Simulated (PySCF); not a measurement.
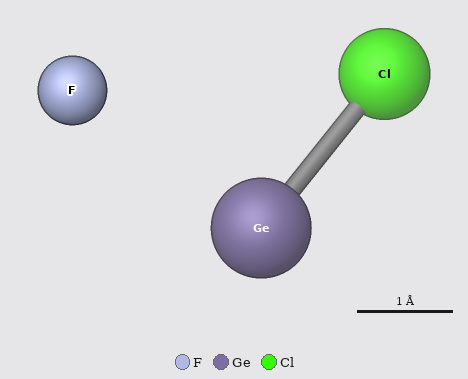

*The structure (ball-and-stick view, seen at a tilt). Sticks mark near contacts.*

Bond lengths as drawn: Cl–Ge 2.18 Å.

**Run report: GeClF, single-point calculation**

- system: GeClF
- method: CCSD(T)/STO-3G, UHF (PySCF 2.14.0)

A bond length was changed on purpose from its optimised value. The run did not end well.

Input file (calc.py)
```python
from pyscf import gto, cc

mol = gto.Mole()
mol.atom = 'input.xyz'
mol.spin = 0
mol.verbose = 4
mol.charge = 0
mol.basis = 'sto-3g'
mol.max_memory = 1860
mol.build()

mf = mol.UHF()
mf.conv_tol = 1e-10
mf.kernel()
if not mf.converged:
    mf = mf.newton().run(mf.mo_coeff, mf.mo_occ)
for _ in range(3):
    mo, _, stable, _ = mf.stability(return_status=True)
    if stable:
        break
    mf.kernel(mf.make_rdm1(mo, mf.mo_occ))

mycc = cc.CCSD(mf, frozen=15)
mycc.kernel()
e_t = mycc.ccsd_t()
e_tot = mycc.e_tot + e_t
print('E = %.10f Eh' % e_tot)
```

File input.xyz
```
3

F      0.546997     2.110246     0.514448
Ge    -0.762800     0.035600    -0.410300
Cl     0.641600    -1.519100     0.191000
```

Command:
```bash
OMP_NUM_THREADS=1 python calc.py
```

What the program printed
```
PySCF version 2.14.0

[INPUT] num. atoms = 3
[INPUT] num. electrons = 58
[INPUT] charge = 0
[INPUT] spin (= nelec alpha-beta = 2S) = 0
[INPUT] symmetry False subgroup None
[INPUT] Mole.unit = angstrom
[INPUT] Symbol           X                Y                Z      unit          X                Y                Z       unit  Magmom
[INPUT]  1 F      0.546997000000   2.110246000000   0.514448000000 AA    1.033674520959   3.987786995459   0.972165825330 Bohr   0.0
[INPUT]  2 Ge    -0.762800000000   0.035600000000  -0.410300000000 AA   -1.441483087818   0.067274250035  -0.775354628909 Bohr   0.0
[INPUT]  3 Cl     0.641600000000  -1.519100000000   0.191000000000 AA    1.212448281521  -2.870682955827   0.360937689792 Bohr   0.0

nuclear repulsion = 212.408473956912
number of shells = 16
number of NR pGTOs = 96
number of NR cGTOs = 32
basis = sto-3g
ecp = {}

******** <class 'pyscf.scf.uhf.UHF'> ********
method = UHF
initial guess = minao
damping factor = 0
level_shift factor = 0
DIIS = <class 'pyscf.scf.diis.CDIIS'>
diis_start_cycle = 1
diis_space = 8
diis_damp = 0
SCF conv_tol = 1e-10
SCF conv_tol_grad = None
SCF max_cycles = 50
direct_scf = True
direct_scf_tol = 1e-13
number electrons alpha = 29  beta = 29
Set gradient conv threshold to 1e-05
init E= -2600.57905968669
  alpha nocc = 29  HOMO = -0.608670050592743  LUMO = -0.302240935858199
  beta  nocc = 29  HOMO = -0.61271615351462  LUMO = -0.302240935858199
  HOMO = -0.608670050593  LUMO = -0.302240935858  gap/eV = 8.33836
cycle= 1 E= -2604.01933500573  delta_E= -3.44  |g|= 0.253  |ddm|= 1.37
  alpha nocc = 29  HOMO = 0.0889813921564673  LUMO = 0.0950219997313449
  beta  nocc = 29  HOMO = 0.0882374686506488  LUMO = 0.0950219997313449
  HOMO = 0.0889813921565  LUMO = 0.0950219997313  gap/eV = 0.16437
cycle= 2 E= -2601.51570015601  delta_E=  2.5  |g|= 1.52  |ddm|=  2.7
  alpha nocc = 29  HOMO = -0.0741218534369936  LUMO = 0.0345615738278281
  beta  nocc = 29  HOMO = -0.0742331239659557  LUMO = 0.0345615738278281
  HOMO = -0.074121853437  LUMO = 0.0345615738278  gap/eV = 2.95743
cycle= 3 E= -2604.19190507317  delta_E= -2.68  |g|= 0.0588  |ddm|= 2.23
  alpha nocc = 29  HOMO = -0.1984154516105  LUMO = 0.102231868882483
  beta  nocc = 29  HOMO = -0.213857966076295  LUMO = 0.102231868882483
  HOMO = -0.19841545161  LUMO = 0.102231868882  gap/eV = 8.18103
cycle= 4 E= -2604.20543356251  delta_E= -0.0135  |g|= 0.0394  |ddm|= 0.232
  alpha nocc = 29  HOMO = -0.194369526614523  LUMO = 0.102835950906529
  beta  nocc = 29  HOMO = -0.224153746898456  LUMO = 0.102835950906529
  HOMO = -0.194369526615  LUMO = 0.102835950907  gap/eV = 8.08737
cycle= 5 E= -2604.21440379526  delta_E= -0.00897  |g|= 0.0358  |ddm|= 0.214
  alpha nocc = 29  HOMO = -0.188947011720469  LUMO = 0.10762054168581
  beta  nocc = 29  HOMO = -0.231845074264813  LUMO = 0.10762054168581
  HOMO = -0.18894701172  LUMO = 0.107620541686  gap/eV = 8.07001
cycle= 6 E= -2604.21848144529  delta_E= -0.00408  |g|= 0.0471  |ddm|= 0.0791
  alpha nocc = 29  HOMO = -0.208045324046866  LUMO = 0.111883866792139
  beta  nocc = 29  HOMO = -0.20246176960257  LUMO = 0.111883866792139
  HOMO = -0.202461769603  LUMO = 0.111883866792  gap/eV = 8.55378
cycle= 7 E= -2604.2104589464  delta_E= 0.00802  |g|= 0.0227  |ddm|= 0.297
  alpha nocc = 29  HOMO = -0.207428094250204  LUMO = 0.113130125371059
  beta  nocc = 29  HOMO = -0.207708207087278  LUMO = 0.113130125371059
  HOMO = -0.20742809425  LUMO = 0.113130125371  gap/eV = 8.72283
cycle= 8 E= -2604.21117902954  delta_E= -0.00072  |g|= 0.00481  |ddm|= 0.0735
  alpha nocc = 29  HOMO = -0.208628633965544  LUMO = 0.111882914305626
  beta  nocc = 29  HOMO = -0.208629662476958  LUMO = 0.111882914305626
  HOMO = -0.208628633966  LUMO = 0.111882914306  gap/eV = 8.72156
cycle= 9 E= -2604.21120913275  delta_E= -3.01e-05  |g|= 0.00185  |ddm|= 0.0204
  alpha nocc = 29  HOMO = -0.208824362218632  LUMO = 0.11140806655523
  beta  nocc = 29  HOMO = -0.208534136758756  LUMO = 0.11140806655523
  HOMO = -0.208534136759  LUMO = 0.111408066555  gap/eV = 8.70607
cycle= 10 E= -2604.21121526006  delta_E= -6.13e-06  |g|= 0.000182  |ddm|= 0.00612
  alpha nocc = 29  HOMO = -0.208601188780653  LUMO = 0.111471697500891
  beta  nocc = 29  HOMO = -0.208634600452103  LUMO = 0.111471697500891
  HOMO = -0.208601188781  LUMO = 0.111471697501  gap/eV = 8.70963
cycle= 11 E= -2604.21121525268  delta_E= 7.38e-09  |g|= 7.81e-05  |ddm|= 0.00102
  alpha nocc = 29  HOMO = -0.208658119952613  LUMO = 0.111428612066187
  beta  nocc = 29  HOMO = -0.208632621445224  LUMO = 0.111428612066187
  HOMO = -0.208632621445  LUMO = 0.111428612066  gap/eV = 8.70931
cycle= 12 E= -2604.21121526873  delta_E= -1.61e-08  |g|= 4.18e-05  |ddm|= 0.000508
  alpha nocc = 29  HOMO = -0.208616560132769  LUMO = 0.11145714142395
  beta  nocc = 29  HOMO = -0.208648155817024  LUMO = 0.11145714142395
  HOMO = -0.208616560133  LUMO = 0.111457141424  gap/eV = 8.70965
cycle= 13 E= -2604.21121527922  delta_E= -1.05e-08  |g|= 3.34e-05  |ddm|= 0.000384
  alpha nocc = 29  HOMO = -0.208638162487156  LUMO = 0.1114426774558
  beta  nocc = 29  HOMO = -0.208641394269474  LUMO = 0.1114426774558
  HOMO = -0.208638162487  LUMO = 0.111442677456  gap/eV = 8.70984
cycle= 14 E= -2604.21121527954  delta_E= -3.22e-10  |g|= 8.97e-06  |ddm|= 0.000181
  alpha nocc = 29  HOMO = -0.208639128628809  LUMO = 0.111444727951634
  beta  nocc = 29  HOMO = -0.208641649721744  LUMO = 0.111444727951634
  HOMO = -0.208639128629  LUMO = 0.111444727952  gap/eV = 8.70993
cycle= 15 E= -2604.21121528008  delta_E= -5.37e-10  |g|= 3.22e-06  |ddm|= 9.06e-05
  alpha nocc = 29  HOMO = -0.208639109677008  LUMO = 0.111444753356389
  beta  nocc = 29  HOMO = -0.208640161504027  LUMO = 0.111444753356389
  HOMO = -0.208639109677  LUMO = 0.111444753356  gap/eV = 8.70993
cycle= 16 E= -2604.21121528014  delta_E= -6.23e-11  |g|= 2.66e-06  |ddm|= 1.96e-05
  alpha nocc = 29  HOMO = -0.208639154267143  LUMO = 0.111444692008053
  beta  nocc = 29  HOMO = -0.208640085882911  LUMO = 0.111444692008053
  HOMO = -0.208639154267  LUMO = 0.111444692008  gap/eV = 8.70993
Extra cycle  E= -2604.21121528017  delta_E= -2.36e-11  |g|= 2.55e-06  |ddm|= 8.09e-06
converged SCF energy = -2604.21121528017  <S^2> = 5.3513201e-08  2S+1 = 1.0000001
uhf_internal: lowest eigs of H = [-0.60375506 -0.00685587  0.03099373]
<class 'pyscf.scf.uhf.UHF'> wavefunction has an internal instability

******** <class 'pyscf.scf.uhf.UHF'> ********
method = UHF
initial guess = minao
damping factor = 0
level_shift factor = 0
DIIS = <class 'pyscf.scf.diis.CDIIS'>
diis_start_cycle = 1
diis_space = 8
diis_damp = 0
SCF conv_tol = 1e-10
SCF conv_tol_grad = None
SCF max_cycles = 50
direct_scf = True
direct_scf_tol = 1e-13
number electrons alpha = 29  beta = 29
Set gradient conv threshold to 1e-05
init E= -2604.29729506872
  alpha nocc = 29  HOMO = -0.203841273676081  LUMO = 0.16158357187184
  beta  nocc = 29  HOMO = -0.304987092342725  LUMO = 0.16158357187184
  HOMO = -0.203841273676  LUMO = 0.161583571872  gap/eV = 9.94372
cycle= 1 E= -2604.31431913258  delta_E= -0.017  |g|= 0.0296  |ddm|= 0.202
  alpha nocc = 29  HOMO = -0.206615350144107  LUMO = 0.158490885428148
  beta  nocc = 29  HOMO = -0.306283550605757  LUMO = 0.158490885428148
  HOMO = -0.206615350144  LUMO = 0.158490885428  gap/eV = 9.93505
cycle= 2 E= -2604.31571929256  delta_E= -0.0014  |g|= 0.00941  |ddm|= 0.0589
  alpha nocc = 29  HOMO = -0.205550211476411  LUMO = 0.159944344508492
  beta  nocc = 29  HOMO = -0.305286654884185  LUMO = 0.159944344508492
  HOMO = -0.205550211476  LUMO = 0.159944344508  gap/eV = 9.94561
cycle= 3 E= -2604.31591085034  delta_E= -0.000192  |g|= 0.00229  |ddm|= 0.031
  alpha nocc = 29  HOMO = -0.205825854423293  LUMO = 0.159615330287542
  beta  nocc = 29  HOMO = -0.305579464176191  LUMO = 0.159615330287542
  HOMO = -0.205825854423  LUMO = 0.159615330288  gap/eV = 9.94416
cycle= 4 E= -2604.31593279691  delta_E= -2.19e-05  |g|= 0.000832  |ddm|= 0.0149
  alpha nocc = 29  HOMO = -0.205812153879018  LUMO = 0.159700032155701
  beta  nocc = 29  HOMO = -0.305610312964938  LUMO = 0.159700032155701
  HOMO = -0.205812153879  LUMO = 0.159700032156  gap/eV = 9.94609
cycle= 5 E= -2604.31593554323  delta_E= -2.75e-06  |g|= 0.000586  |ddm|= 0.00468
  alpha nocc = 29  HOMO = -0.205835834836366  LUMO = 0.159706115046903
  beta  nocc = 29  HOMO = -0.305599228360893  LUMO = 0.159706115046903
  HOMO = -0.205835834836  LUMO = 0.159706115047  gap/eV = 9.94690
cycle= 6 E= -2604.31593699287  delta_E= -1.45e-06  |g|= 0.000538  |ddm|= 0.00226
  alpha nocc = 29  HOMO = -0.205826876457047  LUMO = 0.159718060699586
  beta  nocc = 29  HOMO = -0.30560360281587  LUMO = 0.159718060699586
  HOMO = -0.205826876457  LUMO = 0.1597180607  gap/eV = 9.94698
cycle= 7 E= -2604.31593982722  delta_E= -2.83e-06  |g|= 0.000486  |ddm|= 0.0041
  alpha nocc = 29  HOMO = -0.205793059501369  LUMO = 0.159702679559576
  beta  nocc = 29  HOMO = -0.305635107001714  LUMO = 0.159702679559576
  HOMO = -0.205793059501  LUMO = 0.15970267956  gap/eV = 9.94565
cycle= 8 E= -2604.31594908506  delta_E= -9.26e-06  |g|= 0.00027  |ddm|= 0.0189
  alpha nocc = 29  HOMO = -0.205758156955191  LUMO = 0.159735528250008
  beta  nocc = 29  HOMO = -0.305634056289885  LUMO = 0.159735528250008
  HOMO = -0.205758156955  LUMO = 0.15973552825  gap/eV = 9.94559
cycle= 9 E= -2604.31595192373  delta_E= -2.84e-06  |g|= 6.89e-05  |ddm|= 0.015
  alpha nocc = 29  HOMO = -0.205764130661329  LUMO = 0.159722828472004
  beta  nocc = 29  HOMO = -0.305641730814172  LUMO = 0.159722828472004
  HOMO = -0.205764130661  LUMO = 0.159722828472  gap/eV = 9.94541
cycle= 10 E= -2604.31595200006  delta_E= -7.63e-08  |g|= 2.17e-05  |ddm|= 0.00243
  alpha nocc = 29  HOMO = -0.205760268784189  LUMO = 0.15972568086502
  beta  nocc = 29  HOMO = -0.305639685436776  LUMO = 0.15972568086502
  HOMO = -0.205760268784  LUMO = 0.159725680865  gap/eV = 9.94538
cycle= 11 E= -2604.31595200234  delta_E= -2.28e-09  |g|= 8.04e-06  |ddm|= 0.000284
  alpha nocc = 29  HOMO = -0.205760701607429  LUMO = 0.159724990117114
  beta  nocc = 29  HOMO = -0.305639006873268  LUMO = 0.159724990117114
  HOMO = -0.205760701607  LUMO = 0.159724990117  gap/eV = 9.94537
cycle= 12 E= -2604.3159520026  delta_E= -2.59e-10  |g|= 1.77e-06  |ddm|= 6.78e-05
  alpha nocc = 29  HOMO = -0.20576014296026  LUMO = 0.159725668310966
  beta  nocc = 29  HOMO = -0.305638519984274  LUMO = 0.159725668310966
  HOMO = -0.20576014296  LUMO = 0.159725668311  gap/eV = 9.94538
cycle= 13 E= -2604.31595200261  delta_E= -9.55e-12  |g|= 6.32e-07  |ddm|= 1.23e-05
  alpha nocc = 29  HOMO = -0.205760179024947  LUMO = 0.159725619236946
  beta  nocc = 29  HOMO = -0.305638552744725  LUMO = 0.159725619236946
  HOMO = -0.205760179025  LUMO = 0.159725619237  gap/eV = 9.94538
Extra cycle  E= -2604.31595200261  delta_E= -9.09e-13  |g|= 4.44e-07  |ddm|= 1.88e-06
converged SCF energy = -2604.31595200261  <S^2> = 0.90743924  2S+1 = 2.151687
uhf_internal: lowest eigs of H = [0.00987289 0.03850837 0.04554117]
<class 'pyscf.scf.uhf.UHF'> wavefunction is stable in the internal stability analysis

******** <class 'pyscf.cc.uccsd.UCCSD'> ********
CC2 = 0
CCSD nocc = (np.int64(14), np.int64(14)), nmo = (17, 17)
frozen orbitals 15
max_cycle = 50
direct = 0
conv_tol = 1e-07
conv_tol_normt = 1e-06
diis_space = 6
diis_start_cycle = 0
diis_start_energy_diff = 1e+09
Init t2, MP2 energy = -0.0229633294607381
Init E_corr(UCCSD) = -0.0229633294610865
cycle = 1  E_corr(UCCSD) = -0.0284725703587066  dE = -0.0055092409  norm(t1,t2) = 0.0577469
cycle = 2  E_corr(UCCSD) = -0.031480785830974  dE = -0.00300821547  norm(t1,t2) = 0.0273086
cycle = 3  E_corr(UCCSD) = -0.0335990071282926  dE = -0.0021182213  norm(t1,t2) = 0.0194371
cycle = 4  E_corr(UCCSD) = -0.0342133586088014  dE = -0.000614351481  norm(t1,t2) = 0.0159973
cycle = 5  E_corr(UCCSD) = -0.0356140765335434  dE = -0.00140071792  norm(t1,t2) = 0.0156404
cycle = 6  E_corr(UCCSD) = -0.038336548712386  dE = -0.00272247218  norm(t1,t2) = 0.0148983
cycle = 7  E_corr(UCCSD) = -0.043989100901834  dE = -0.00565255219  norm(t1,t2) = 0.0136224
cycle = 8  E_corr(UCCSD) = -0.0463544799891351  dE = -0.00236537909  norm(t1,t2) = 0.0102319
cycle = 9  E_corr(UCCSD) = -0.0491495904231383  dE = -0.00279511043  norm(t1,t2) = 0.00735564
cycle = 10  E_corr(UCCSD) = -0.049816624149384  dE = -0.000667033726  norm(t1,t2) = 0.00376033
cycle = 11  E_corr(UCCSD) = -0.0506501113790859  dE = -0.00083348723  norm(t1,t2) = 0.00239686
cycle = 12  E_corr(UCCSD) = -0.0502859575768662  dE = 0.000364153802  norm(t1,t2) = 0.00173705
cycle = 13  E_corr(UCCSD) = -0.0504899223481037  dE = -0.000203964771  norm(t1,t2) = 0.00139655
cycle = 14  E_corr(UCCSD) = -0.0504885350400774  dE = 1.38730803e-06  norm(t1,t2) = 0.00118905
cycle = 15  E_corr(UCCSD) = -0.0504673977929238  dE = 2.11372472e-05  norm(t1,t2) = 0.00106328
cycle = 16  E_corr(UCCSD) = -0.0505012897809639  dE = -3.3891988e-05  norm(t1,t2) = 0.000958679
cycle = 17  E_corr(UCCSD) = -0.0505301910153503  dE = -2.89012344e-05  norm(t1,t2) = 0.000787082
cycle = 18  E_corr(UCCSD) = -0.0505896884958894  dE = -5.94974805e-05  norm(t1,t2) = 0.000607265
cycle = 19  E_corr(UCCSD) = -0.0506324288886656  dE = -4.27403928e-05  norm(t1,t2) = 0.000469443
cycle = 20  E_corr(UCCSD) = -0.0506350286768459  dE = -2.59978818e-06  norm(t1,t2) = 0.000337082
cycle = 21  E_corr(UCCSD) = -0.0506147536083613  dE = 2.02750685e-05  norm(t1,t2) = 0.000289362
cycle = 22  E_corr(UCCSD) = -0.0505920054063655  dE = 2.2748202e-05  norm(t1,t2) = 0.000215573
cycle = 23  E_corr(UCCSD) = -0.0505718403898643  dE = 2.01650165e-05  norm(t1,t2) = 0.000164107
cycle = 24  E_corr(UCCSD) = -0.0505562093737149  dE = 1.56310161e-05  norm(t1,t2) = 0.000127562
cycle = 25  E_corr(UCCSD) = -0.0505473190037471  dE = 8.89036997e-06  norm(t1,t2) = 0.000102137
cycle = 26  E_corr(UCCSD) = -0.0505374406519552  dE = 9.87835179e-06  norm(t1,t2) = 8.54172e-05
cycle = 27  E_corr(UCCSD) = -0.0505320955015138  dE = 5.34515044e-06  norm(t1,t2) = 6.94029e-05
cycle = 28  E_corr(UCCSD) = -0.0505263738827445  dE = 5.72161877e-06  norm(t1,t2) = 6.20183e-05
cycle = 29  E_corr(UCCSD) = -0.0505222707413174  dE = 4.10314143e-06  norm(t1,t2) = 5.47077e-05
cycle = 30  E_corr(UCCSD) = -0.0505178942383371  dE = 4.37650298e-06  norm(t1,t2) = 4.88739e-05
cycle = 31  E_corr(UCCSD) = -0.0505159301329069  dE = 1.96410543e-06  norm(t1,t2) = 4.25006e-05
cycle = 32  E_corr(UCCSD) = -0.0505150671673832  dE = 8.62965524e-07  norm(t1,t2) = 3.8002e-05
cycle = 33  E_corr(UCCSD) = -0.0505146487116704  dE = 4.18455713e-07  norm(t1,t2) = 3.35699e-05
cycle = 34  E_corr(UCCSD) = -0.0505147600370216  dE = -1.11325351e-07  norm(t1,t2) = 2.76787e-05
cycle = 35  E_corr(UCCSD) = -0.0505150103689353  dE = -2.50331914e-07  norm(t1,t2) = 2.23716e-05
cycle = 36  E_corr(UCCSD) = -0.0505152956999461  dE = -2.85331011e-07  norm(t1,t2) = 1.86089e-05
cycle = 37  E_corr(UCCSD) = -0.0505155649838762  dE = -2.6928393e-07  norm(t1,t2) = 1.57702e-05
cycle = 38  E_corr(UCCSD) = -0.0505158497175374  dE = -2.84733661e-07  norm(t1,t2) = 1.36856e-05
cycle = 39  E_corr(UCCSD) = -0.0505162755501089  dE = -4.25832572e-07  norm(t1,t2) = 1.2626e-05
cycle = 40  E_corr(UCCSD) = -0.0505168991515481  dE = -6.23601439e-07  norm(t1,t2) = 1.15193e-05
cycle = 41  E_corr(UCCSD) = -0.0505176990642067  dE = -7.99912659e-07  norm(t1,t2) = 1.02088e-05
cycle = 42  E_corr(UCCSD) = -0.0505184740988321  dE = -7.75034625e-07  norm(t1,t2) = 8.69884e-06
cycle = 43  E_corr(UCCSD) = -0.0505190886969614  dE = -6.14598129e-07  norm(t1,t2) = 7.32228e-06
cycle = 44  E_corr(UCCSD) = -0.0505195000631157  dE = -4.11366154e-07  norm(t1,t2) = 6.28041e-06
cycle = 45  E_corr(UCCSD) = -0.050519833395335  dE = -3.33332219e-07  norm(t1,t2) = 5.50996e-06
cycle = 46  E_corr(UCCSD) = -0.0505201310210372  dE = -2.97625702e-07  norm(t1,t2) = 4.83866e-06
cycle = 47  E_corr(UCCSD) = -0.0505203514035198  dE = -2.20382483e-07  norm(t1,t2) = 4.25696e-06
cycle = 48  E_corr(UCCSD) = -0.0505205778391745  dE = -2.26435655e-07  norm(t1,t2) = 3.7842e-06
cycle = 49  E_corr(UCCSD) = -0.0505207395267632  dE = -1.61687589e-07  norm(t1,t2) = 3.29056e-06
cycle = 50  E_corr(UCCSD) = -0.0505208178409985  dE = -7.83142353e-08  norm(t1,t2) = 2.9645e-06
```

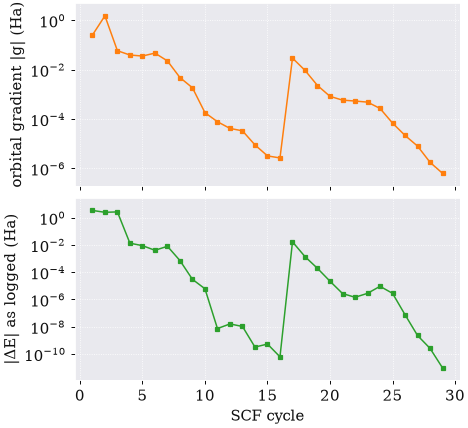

*Convergence of the self-consistent field: orbital gradient |g| and size of the energy change against the SCF cycle.*

All cycles printed in the log are drawn one after another.

```
UCCSD not converged
E(UCCSD) = -2604.366472820454  E_corr = -0.0505208178409985
UCCSD(T) correction = -0.00260798096598017
E = -2604.3690808014 Eh
```

Outcome

```json
{"quantity": "outcome", "value": "not converged"}
{"quantity": "total energy", "value": "−2604.369081 hartree"}
{"quantity": "SCF energy", "value": "−2604.315952 hartree"}
{"quantity": "correlation energy", "value": "−0.053129 hartree"}
{"quantity": "(T) correction", "value": "−0.002608 hartree"}
{"quantity": "basis functions", "value": "32"}
{"quantity": "T1 diagnostic", "value": "0.051"}
{"quantity": "⟨S²⟩", "value": "0.907"}
{"quantity": "HOMO of the SCF reference", "value": "−5.60 eV"}
{"quantity": "LUMO of the SCF reference", "value": "3.62 eV"}
{"quantity": "hardware", "value": "1 thread of Arm Neoverse V1, 24 GiB of memory available, shared host"}
{"quantity": "wall time", "value": "2 s"}
{"quantity": "peak memory", "value": "0.12 GiB"}
```

What went wrong

The run did not converge. Its last values are not results. The record of the run, not the program, notes: logged alpha LUMO and gap are faulty; spin contamination; large T1 diagnostic.
